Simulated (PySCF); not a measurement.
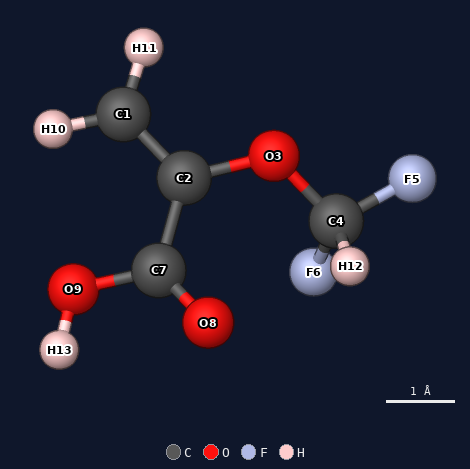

*The input geometry (ball-and-stick view, seen at a tilt; atoms are numbered from 1 in the order of the input).*

Bond lengths as drawn: C–C 1.33 to 1.49 Å, C–F 1.34 to 1.35 Å, C–H 1.07 to 1.10 Å, C–O 1.21 to 1.38 Å and H–O 0.97 Å.

# C4H4F2O3: NMR shielding calculation

The run: NMR shielding calculation of C4H4F2O3, SMILES C=C(OC(F)F)C(=O)O. Method and program: GIAO BLYP/pcSseg-1 NMR shielding, non-relativistic, gas phase (PySCF 2.14.0).

The geometry comes from this level: GFN2-xTB. It belongs to a series of runs on one base structure; here: BLYP/pcSseg-1; aux def2-universal-jkfit. Figures and captions count atoms from 1; the log counts them from 0 in places.

## What the program printed
```
final grid: 123152 points
cycle   1  E = -579.6949473145  dE =  1.667e+00  |g| = 1.442e+00  |ddm| = 3.368e+00
cycle   2  E = -578.3266542214  dE =  1.368e+00  |g| = 3.050e+00  |ddm| = 3.105e+00
cycle   3  E = -579.9460062953  dE = -1.619e+00  |g| = 6.920e-01  |ddm| = 2.549e+00
cycle   4  E = -580.0322510906  dE = -8.624e-02  |g| = 2.183e-01  |ddm| = 5.781e-01
cycle   5  E = -580.0384891582  dE = -6.238e-03  |g| = 9.688e-02  |ddm| = 1.836e-01
cycle   6  E = -580.0403753423  dE = -1.886e-03  |g| = 4.048e-02  |ddm| = 1.052e-01
cycle   7  E = -580.0407641691  dE = -3.888e-04  |g| = 1.149e-02  |ddm| = 3.748e-02
cycle   8  E = -580.0407933563  dE = -2.919e-05  |g| = 3.817e-03  |ddm| = 1.049e-02
cycle   9  E = -580.0407962530  dE = -2.897e-06  |g| = 8.264e-04  |ddm| = 3.126e-03
cycle  10  E = -580.0407963273  dE = -7.429e-08  |g| = 4.093e-04  |ddm| = 6.203e-04
cycle  11  E = -580.0407963448  dE = -1.749e-08  |g| = 2.478e-04  |ddm| = 3.951e-04
cycle  12  E = -580.0407963559  dE = -1.108e-08  |g| = 3.943e-05  |ddm| = 1.837e-04
cycle  13  E = -580.0407963559  dE = -6.139e-12  |g| = 4.240e-05  |ddm| = 5.544e-05
cycle  14  E = -580.0407963562  dE = -3.058e-10  |g| = 5.459e-06  |ddm| = 2.883e-05
converged SCF energy = -580.0407963562

GIAO shielding tensors (ppm)
atom      isotropic    diamagn.    paramagn.     s11        s22        s33       span
  0 C       63.746     253.103    -189.358    -38.746     75.827    154.155    192.901
  1 C       23.047     253.910    -230.863    -73.157     57.554     84.744    157.900
  2 O      142.202     399.940    -257.738    104.877    141.472    180.256     75.379
  3 C       50.134     237.683    -187.549     31.928     55.459     63.016     31.087
  4 F      258.738     468.859    -210.121    172.401    272.215    331.599    159.198
  5 F      245.867     476.347    -230.480    165.195    239.493    332.912    167.717
  6 C       12.654     251.743    -239.089    -85.424     56.413     66.974    152.398
  7 O      -92.618     405.116    -497.735   -306.710   -230.570    259.425    566.134
  8 O      119.963     391.184    -271.221    -20.252    138.818    241.322    261.574
  9 H       25.836      30.607      -4.771     23.449     24.381     29.679      6.230
 10 H       26.164      29.931      -3.766     23.281     24.984     30.228      6.946
 11 H       23.642      28.531      -4.890     19.152     24.479     27.295      8.143
 12 H       25.764      30.446      -4.683     20.563     23.600     33.128     12.565
```

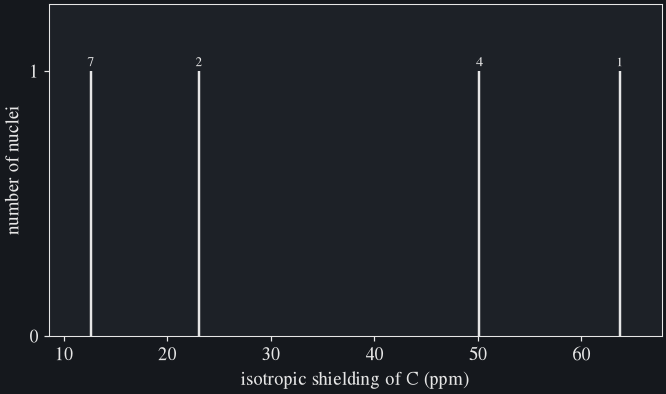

*Isotropic shieldings of the carbon nuclei in this fixed geometry, labelled by atom number; shielding grows to the right, so chemical shift grows to the left.*

The least shielded is C7 (12.7 ppm), the most shielded C1 (63.7 ppm).

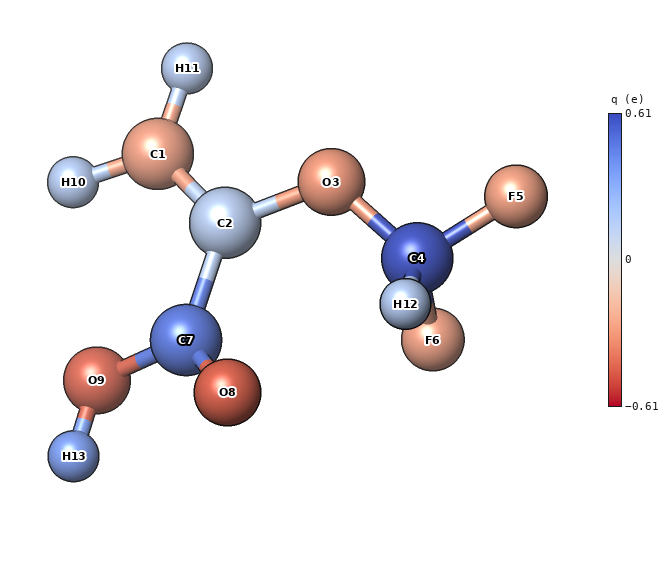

*IAO charges, as the colour of each atom (ball-and-stick view, seen at a tilt; atoms are numbered from 1 in the order of the input).*

By element: C −0.30 to +0.58, O −0.44 to −0.31, F −0.29 to −0.28 and H +0.15 to +0.37 e.

This output came from the following input.

## Input
```
{"job": {"kind": "nmr", "xc": "BLYP", "basis": "pcSseg-1", "pop": true, "scf": {"aux": "def2-universal-jkfit"}}, "charge": 0, "multiplicity": 1}
C     -0.784587     1.722821    -0.502315
C     -0.208446     0.616485    -0.040304
O      1.133381     0.640962     0.276829
C      1.848120    -0.519529     0.303226
F      3.141233    -0.164606     0.307989
F      1.651965    -1.241786    -0.824735
C     -0.983803    -0.625830     0.241111
O     -0.615753    -1.514898     0.966790
O     -2.162401    -0.638355    -0.379288
H     -1.836500     1.742687    -0.713755
H     -0.206175     2.615587    -0.656314
H      1.659510    -1.176909     1.167418
H     -2.640931    -1.456143    -0.164379
```

The first line tells a small driver script what to run in PySCF; the rest is the geometry in Å.

Launch command:
```bash
OMP_NUM_THREADS=1 python <driver script> task.json out
```

## Summary

```json
{"quantity": "outcome", "value": "converged"}
{"quantity": "total energy", "value": "−580.040796 hartree"}
{"quantity": "HOMO", "value": "−6.48 eV"}
{"quantity": "LUMO", "value": "−2.49 eV"}
{"quantity": "dipole moment", "value": "2.99 D"}
{"quantity": "isotropic shielding, C", "value": "12.7 to 63.7 ppm"}
{"quantity": "isotropic shielding, O", "value": "−92.6 to 142.2 ppm"}
{"quantity": "isotropic shielding, F", "value": "245.9 to 258.7 ppm"}
{"quantity": "isotropic shielding, H", "value": "23.6 to 26.2 ppm"}
{"quantity": "hardware", "value": "1 CPU thread, shared host"}
{"quantity": "wall time", "value": "31 s"}
{"quantity": "peak memory", "value": "0.8 GiB"}
```

## Notes

Settings chosen away from the usual ones: BLYP/pcSseg-1; aux def2-universal-jkfit.

Hardware: one thread of Arm Neoverse V1. The machine was shared with other jobs.
